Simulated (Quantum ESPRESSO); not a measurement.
Projected density-of-states run of SmI3

- system: SmI3 (Fm-3m, 4 atoms in the cell)
- method: Kohn-Sham DFT of a periodic cell, LDA, DFT+U, SSSP 1.3 efficiency PBE, no spin polarisation (Quantum ESPRESSO 7.5)

The structure was built on a prototype by a generator; it need not be a known phase. The run did not end well.

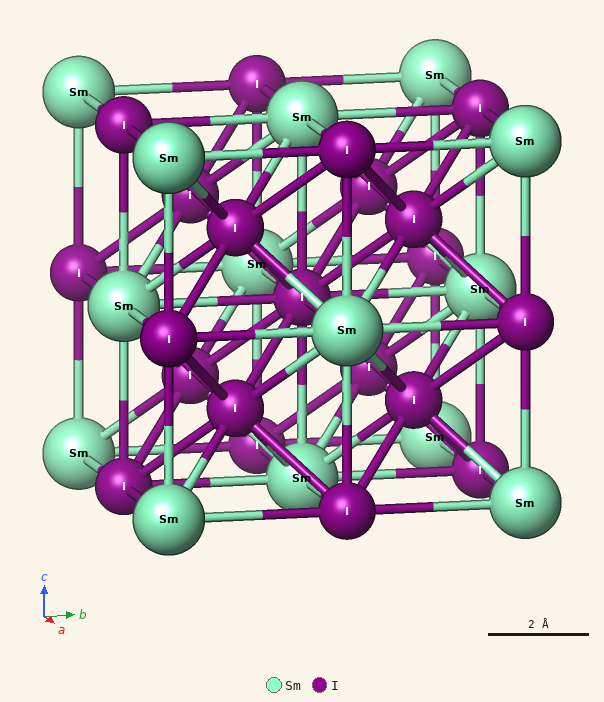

Fig. 1: The input geometry (ball-and-stick view of the cell 4 times as large as that of the calculation, set on its symmetry axes, seen slightly off an axis). Near neighbours in the crystal (not all of them lie inside the picture): Sm has 14 I at 3.21 to 3.71 Å; I has 8 I at 3.21 Å and 6 Sm at 3.71 Å; I has 4 I at 3.21 Å and 4 Sm at 3.21 Å.

### What the run reported

| quantity | value |
| --- | --- |
| outcome | not converged |
| space group (tolerance 0.01 Å) | Fm-3m (225) |
| hardware | 1 thread of Intel Xeon (Sapphire Rapids), 16 GiB of memory available, shared host |
| wall time | 8.6 min |
| peak memory | 1.1 GiB |

### What went wrong

The run did not converge. Its last values are not results. Further notes kept with the run: potentials made for another functional; negative rho. Points of doubt noted for this run: coarse mesh; potentials made for another functional.

### The input
```
&CONTROL
  calculation = 'scf'
  prefix = 'pwscf'
  outdir = './tmp'
  pseudo_dir = './pseudo'
  tprnfor = .true.
  disk_io = 'low'
/
&SYSTEM
  ibrav = 0
  nat = 4
  ntyp = 2
  ecutwfc = 55
  ecutrho = 440
  nbnd = 30
  input_dft = 'pz'
  occupations = 'smearing'
  smearing = 'gaussian'
  degauss = 0.00367493
  nosym = .true.
  starting_ns_eigenvalue(1,1,1) = 0
  starting_ns_eigenvalue(2,1,1) = 0
  starting_ns_eigenvalue(3,1,1) = 0
  starting_ns_eigenvalue(4,1,1) = 0
  starting_ns_eigenvalue(5,1,1) = 0.5
  starting_ns_eigenvalue(6,1,1) = 1
  starting_ns_eigenvalue(7,1,1) = 1
/
&ELECTRONS
  conv_thr = 1d-06
  electron_maxstep = 100
  mixing_beta = 0.3
  mixing_ndim = 12
  mixing_fixed_ns = 5
/
ATOMIC_SPECIES
Sm   150.3600 Sm.paw.z_16.atompaw.wentzcovitch.v1.2.upf
I    126.9045 I.pbe-n-kjpaw_psl.0.2.UPF
CELL_PARAMETERS angstrom
   0.0000000000    3.7109702700    3.7109702700
   3.7109702700    0.0000000000    3.7109702700
   3.7109702700    3.7109702700    0.0000000000
ATOMIC_POSITIONS crystal
Sm     0.0000000000    0.0000000000    0.0000000000
I      0.5000000000    0.5000000000    0.5000000000
I      0.2500000000    0.2500000000    0.2500000000
I      0.7500000000    0.7500000000    0.7500000000
K_POINTS automatic
3 3 3 0 0 0
HUBBARD {ortho-atomic}
U Sm-4f 6.0
```

Launch command:
```bash
OMP_NUM_THREADS=1 pw.x -in pw.in > pw.out
```

### The program's output
```
This program is part of the open-source Quantum ESPRESSO suite
     for quantum simulation of materials; please cite
         "P. Giannozzi et al., J. Phys.:Condens. Matter 21 395502 (2009);
         "P. Giannozzi et al., J. Phys.:Condens. Matter 29 465901 (2017);
         "P. Giannozzi et al., J. Chem. Phys. 152 154105 (2020);
          URL
     in publications or presentations arising from this work. More details at

     file Sm.paw.z_16.atompaw.wentzcovitch.v1.2.upf: wavefunction(s)  6S 0P 5D 0D 4F 0F renormalized

     IMPORTANT: XC functional enforced from input :
     Exchange-correlation= PZ
                           (   1   1   0   0   0   0   0)
     Any further DFT definition will be discarded
     Please, verify this is what you really want

     G-vector sticks info
     --------------------
     sticks:   dense  smooth     PW     G-vecs:    dense   smooth      PW
     Sum        2989    1495    421               107395    38157    5769

     Using Slab Decomposition

     bravais-lattice index     =            0
     lattice parameter (alat)  =       9.9175  a.u.
     unit-cell volume          =     689.7457 (a.u.)^3
     number of atoms/cell      =            4
     number of atomic types    =            2
     number of electrons       =        37.00
     number of Kohn-Sham states=           30
     kinetic-energy cutoff     =      55.0000  Ry
     charge density cutoff     =     440.0000  Ry
     scf convergence threshold =      1.0E-06
     mixing beta               =       0.3000
     number of iterations used =           12  plain     mixing
     Exchange-correlation= PZ
                           (   1   1   0   0   0   0   0)
     Hubbard projectors: ortho-atomic
     Hubbard parameters of DFT+U (Dudarev formulation) in eV:
     U(Sm-4f) =  6.0000

     Internal variables: lda_plus_u =T, lda_plus_u_kind = 0

     Internal variables: orbital_resolved =F, hub_pot_fix =F, apply_U = F

     celldm(1)=   9.917480  celldm(2)=   0.000000  celldm(3)=   0.000000
     celldm(4)=   0.000000  celldm(5)=   0.000000  celldm(6)=   0.000000

     crystal axes: (cart. coord. in units of alat)
               a(1) = (   0.000000   0.707107   0.707107 )
               a(2) = (   0.707107   0.000000   0.707107 )
               a(3) = (   0.707107   0.707107   0.000000 )

     reciprocal axes: (cart. coord. in units 2 pi/alat)
               b(1) = ( -0.707107  0.707107  0.707107 )
               b(2) = (  0.707107 -0.707107  0.707107 )
               b(3) = (  0.707107  0.707107 -0.707107 )

     PseudoPot. # 1 for Sm read from file:
     Sm.paw.z_16.atompaw.wentzcovitch.v1.2.upf
     Pseudo is Projector augmented-wave + core cor, Zval = 16.0
     Generated using ATOMPAW code
     Shape of augmentation charge: BESSEL
     Using radial grid of 1107 points,  8 beta functions with:
                l(1) =   0
                l(2) =   0
                l(3) =   1
                l(4) =   1
                l(5) =   2
                l(6) =   2
                l(7) =   3
                l(8) =   3
     Q(r) pseudized with 0 coefficients

     PseudoPot. # 2 for I  read from file:
     I.pbe-n-kjpaw_psl.0.2.UPF
     Pseudo is Projector augmented-wave + core cor, Zval =  7.0
     Generated using "atomic" code by A. Dal Corso  v.5.0.99 svn rev. 10869
     Shape of augmentation charge: PSQ
     Using radial grid of 1247 points,  4 beta functions with:
                l(1) =   0
                l(2) =   0
                l(3) =   1
                l(4) =   1
     Q(r) pseudized with 0 coefficients

     atomic species   valence    mass     pseudopotential
     Sm               16.00   150.36000     Sm( 1.00)
     I                 7.00   126.90450     I ( 1.00)

     No symmetry found

   Cartesian axes

     site n.     atom                  positions (alat units)
         1        Sm     tau(   1) = (   0.0000000   0.0000000   0.0000000  )
         2        I      tau(   2) = (   0.7071068   0.7071068   0.7071068  )
         3        I      tau(   3) = (   0.3535534   0.3535534   0.3535534  )
         4        I      tau(   4) = (   1.0606602   1.0606602   1.0606602  )

     number of k points=    14  Gaussian smearing, width (Ry)=  0.0037
                       cart. coord. in units 2pi/alat
        k(    1) = (   0.0000000   0.0000000   0.0000000), wk =   0.0740741
        k(    2) = (   0.2357023   0.2357023  -0.2357023), wk =   0.1481481
        k(    3) = (   0.2357023  -0.2357023   0.2357023), wk =   0.1481481
        k(    4) = (   0.4714045   0.0000000  -0.0000000), wk =   0.1481481
        k(    5) = (  -0.0000000  -0.4714045   0.4714045), wk =   0.1481481
        k(    6) = (  -0.2357023   0.2357023   0.2357023), wk =   0.1481481
        k(    7) = (   0.0000000   0.4714045  -0.0000000), wk =   0.1481481
        k(    8) = (  -0.4714045  -0.0000000   0.4714045), wk =   0.1481481
        k(    9) = (   0.0000000   0.0000000   0.4714045), wk =   0.1481481
        k(   10) = (   0.2357023   0.2357023   0.2357023), wk =   0.1481481
        k(   11) = (  -0.2357023  -0.2357023   0.7071068), wk =   0.1481481
        k(   12) = (  -0.4714045   0.4714045  -0.0000000), wk =   0.1481481
        k(   13) = (  -0.2357023   0.7071068  -0.2357023), wk =   0.1481481
        k(   14) = (  -0.7071068   0.2357023   0.2357023), wk =   0.1481481

     Dense  grid:   107395 G-vectors     FFT dimensions: (  72,  72,  72)

     Smooth grid:    38157 G-vectors     FFT dimensions: (  48,  48,  48)

     Initial potential from superposition of free atoms

     starting charge      36.9942, renormalised to      37.0000
     Number of Hubbard iterations with fixed ns =  5

     STARTING HUBBARD OCCUPATIONS:

     =================== HUBBARD OCCUPATIONS ===================
     ------------------------ ATOM    1 ------------------------
     Tr[ns(  1)] =   5.00000
     eigenvalues:
       0.357  0.357  0.357  0.357  0.357  0.357  0.357
     eigenvectors (columns):
       1.000  0.000  0.000  0.000  0.000  0.000  0.000
       0.000  1.000  0.000  0.000  0.000  0.000  0.000
       0.000  0.000  1.000  0.000  0.000  0.000  0.000
       0.000  0.000  0.000  1.000  0.000  0.000  0.000
       0.000  0.000  0.000  0.000  1.000  0.000  0.000
       0.000  0.000  0.000  0.000  0.000  1.000  0.000
       0.000  0.000  0.000  0.000  0.000  0.000  1.000
     occupation matrix ns (before diag.):
       0.357  0.000  0.000  0.000  0.000  0.000  0.000
       0.000  0.357  0.000  0.000  0.000  0.000  0.000
       0.000  0.000  0.357  0.000  0.000  0.000  0.000
       0.000  0.000  0.000  0.357  0.000  0.000  0.000
       0.000  0.000  0.000  0.000  0.357  0.000  0.000
       0.000  0.000  0.000  0.000  0.000  0.357  0.000
       0.000  0.000  0.000  0.000  0.000  0.000  0.357

     Number of occupied Hubbard levels =    5.0000

     Atomic wfc used for Hubbard projectors are orthogonalized

     Starting wfcs are   44 randomized atomic wfcs

     Self-consistent Calculation

     iteration #  1     ecut=    55.00 Ry     beta= 0.30
     Davidson diagonalization with overlap
     ethr =  1.00E-02,  avg # of iterations =  5.9

     =================== HUBBARD OCCUPATIONS ===================
     ------------------------ ATOM    1 ------------------------
     Tr[ns(  1)] =  10.47121
     eigenvalues:
       0.352  0.386  0.815  0.862  0.901  0.956  0.964
     eigenvectors (columns):
       0.434 -0.062  0.442  0.176  0.739 -0.184  0.026
       0.000  0.556 -0.318  0.437  0.226  0.304 -0.506
       0.263 -0.473 -0.329 -0.468  0.158  0.094 -0.589
      -0.156  0.392  0.078 -0.274 -0.041 -0.787 -0.347
       0.774  0.348  0.168 -0.166 -0.457  0.118  0.000
      -0.318  0.001  0.743 -0.143 -0.115  0.376 -0.415
      -0.132  0.435 -0.095 -0.661  0.391  0.301  0.323
     occupation matrix ns (before diag.):
       0.780  0.023 -0.064  0.056 -0.180  0.044  0.051
       0.023  0.747  0.154 -0.108 -0.090  0.042 -0.121
      -0.064  0.154  0.752  0.124 -0.025  0.082  0.100
       0.056 -0.108  0.124  0.846 -0.012 -0.041 -0.125
      -0.180 -0.090 -0.025 -0.012  0.507  0.126 -0.023
       0.044  0.042  0.082 -0.041  0.126  0.816 -0.023
       0.051 -0.121  0.100 -0.125 -0.023 -0.023  0.788

     Number of occupied Hubbard levels =   10.4712

     WARNING!!! Modifying starting ns matrices according to input values

     =================== HUBBARD OCCUPATIONS ===================
     ------------------------ ATOM    1 ------------------------
     Tr[ns(  1)] =   5.00000
     eigenvalues:
      -0.000 -0.000  0.000  0.000  0.500  1.000  1.000
     eigenvectors (columns):
       0.202  0.108 -0.549  0.255  0.739  0.042 -0.181
       0.329 -0.509 -0.025 -0.482  0.226 -0.531  0.257
       0.164  0.349  0.501  0.469  0.158 -0.595  0.040
      -0.050  0.244  0.016 -0.444 -0.041 -0.273 -0.815
       0.713  0.389 -0.339 -0.047 -0.457 -0.011  0.118
      -0.559  0.342 -0.485 -0.098 -0.115 -0.448  0.336
       0.026  0.530  0.312 -0.523  0.391  0.294  0.329
     occupation matrix ns (before diag.):
       0.308  0.015  0.026  0.121 -0.191 -0.122  0.098
       0.015  0.374  0.344 -0.069 -0.016  0.311 -0.028
       0.026  0.344  0.368  0.127 -0.025  0.271 -0.131
       0.121 -0.069  0.127  0.740 -0.084 -0.149 -0.357
      -0.191 -0.016 -0.025 -0.084  0.119  0.071 -0.054
      -0.122  0.311  0.271 -0.149  0.071  0.320 -0.044
       0.098 -0.028 -0.131 -0.357 -0.054 -0.044  0.272

     Number of occupied Hubbard levels =    5.0000

     RESET ns to initial values (iter <= mixing_fixed_ns)

     total energy              =   -1681.42596041 Ry
     estimated scf accuracy    <      16.94117109 Ry

     iteration #  2     ecut=    55.00 Ry     beta= 0.30
     Davidson diagonalization with overlap
     ethr =  1.00E-02,  avg # of iterations =  6.3

     RESET ns to initial values (iter <= mixing_fixed_ns)

     total energy              =   -1693.67057991 Ry
     estimated scf accuracy    <      39.12655306 Ry

     iteration #  3     ecut=    55.00 Ry     beta= 0.30
     Davidson diagonalization with overlap
     ethr =  1.00E-02,  avg # of iterations =  2.6

     RESET ns to initial values (iter <= mixing_fixed_ns)

     total energy              =   -1693.70809090 Ry
     estimated scf accuracy    <      21.23813834 Ry

     iteration #  4     ecut=    55.00 Ry     beta= 0.30
     Davidson diagonalization with overlap
     ethr =  1.00E-02,  avg # of iterations =  1.9

     RESET ns to initial values (iter <= mixing_fixed_ns)

     total energy              =   -1693.92447238 Ry
     estimated scf accuracy    <      19.90146971 Ry

     iteration #  5     ecut=    55.00 Ry     beta= 0.30
     Davidson diagonalization with overlap
     ethr =  1.00E-02,  avg # of iterations =  1.2

     RESET ns to initial values (iter <= mixing_fixed_ns)

     total energy              =   -1694.10694111 Ry
     estimated scf accuracy    <      20.04099089 Ry

     iteration #  6     ecut=    55.00 Ry     beta= 0.30
     Davidson diagonalization with overlap
     ethr =  1.00E-02,  avg # of iterations =  1.0

     total energy              =   -1694.11068306 Ry
     estimated scf accuracy    <      21.30443697 Ry

     iteration #  7     ecut=    55.00 Ry     beta= 0.30
     Davidson diagonalization with overlap
     ethr =  1.00E-02,  avg # of iterations =  1.0

     total energy              =   -1693.65056656 Ry
     estimated scf accuracy    <      21.25588151 Ry

     iteration #  8     ecut=    55.00 Ry     beta= 0.30
     Davidson diagonalization with overlap
     ethr =  1.00E-02,  avg # of iterations =  1.0

     total energy              =   -1690.55349953 Ry
     estimated scf accuracy    <      20.05773807 Ry

     iteration #  9     ecut=    55.00 Ry     beta= 0.30
     Davidson diagonalization with overlap
     ethr =  1.00E-02,  avg # of iterations =  3.8

     total energy              =   -1691.97182884 Ry
     estimated scf accuracy    <       0.77708943 Ry

     iteration # 10     ecut=    55.00 Ry     beta= 0.30
     Davidson diagonalization with overlap
     ethr =  2.10E-03,  avg # of iterations =  3.6

     total energy              =   -1691.94692314 Ry
     estimated scf accuracy    <       0.74150132 Ry

[... 80 further cycles ...]
     iteration # 91     ecut=    55.00 Ry     beta= 0.30
     Davidson diagonalization with overlap
     ethr =  1.32E-07,  avg # of iterations =  1.0

     total energy              =   -1691.94724746 Ry
     estimated scf accuracy    <       0.00005002 Ry

     iteration # 92     ecut=    55.00 Ry     beta= 0.30
     Davidson diagonalization with overlap
     ethr =  1.32E-07,  avg # of iterations =  1.0

     total energy              =   -1691.94693346 Ry
     estimated scf accuracy    <       0.00004934 Ry

     iteration # 93     ecut=    55.00 Ry     beta= 0.30
     Davidson diagonalization with overlap
     ethr =  1.32E-07,  avg # of iterations =  2.0

     total energy              =   -1691.94647862 Ry
     estimated scf accuracy    <       0.00005701 Ry

     iteration # 94     ecut=    55.00 Ry     beta= 0.30
     Davidson diagonalization with overlap
     ethr =  1.32E-07,  avg # of iterations =  3.0

     total energy              =   -1691.94702656 Ry
     estimated scf accuracy    <       0.00005986 Ry

     iteration # 95     ecut=    55.00 Ry     beta= 0.30
     Davidson diagonalization with overlap
     ethr =  1.32E-07,  avg # of iterations =  1.1

     total energy              =   -1691.94706659 Ry
     estimated scf accuracy    <       0.00005987 Ry

     iteration # 96     ecut=    55.00 Ry     beta= 0.30
     Davidson diagonalization with overlap
     ethr =  1.32E-07,  avg # of iterations =  1.6

     total energy              =   -1691.94708477 Ry
     estimated scf accuracy    <       0.00005449 Ry

     iteration # 97     ecut=    55.00 Ry     beta= 0.30
     Davidson diagonalization with overlap
     ethr =  1.32E-07,  avg # of iterations =  2.0

     total energy              =   -1691.94721817 Ry
     estimated scf accuracy    <       0.00004865 Ry

     iteration # 98     ecut=    55.00 Ry     beta= 0.30
     Davidson diagonalization with overlap
     ethr =  1.31E-07,  avg # of iterations =  2.0

     total energy              =   -1691.94713944 Ry
     estimated scf accuracy    <       0.00004508 Ry

     iteration # 99     ecut=    55.00 Ry     beta= 0.30
     Davidson diagonalization with overlap
     ethr =  1.22E-07,  avg # of iterations =  2.0

     total energy              =   -1691.94730517 Ry
     estimated scf accuracy    <       0.00004355 Ry

     iteration #100     ecut=    55.00 Ry     beta= 0.30
     Davidson diagonalization with overlap
     ethr =  1.18E-07,  avg # of iterations =  1.8

     total energy              =   -1691.94643991 Ry
     estimated scf accuracy    <       0.00004284 Ry

     End of self-consistent calculation

     convergence NOT achieved after 100 iterations: stopping

=------------------------------------------------------------------------------=
   JOB DONE.
=------------------------------------------------------------------------------=
```
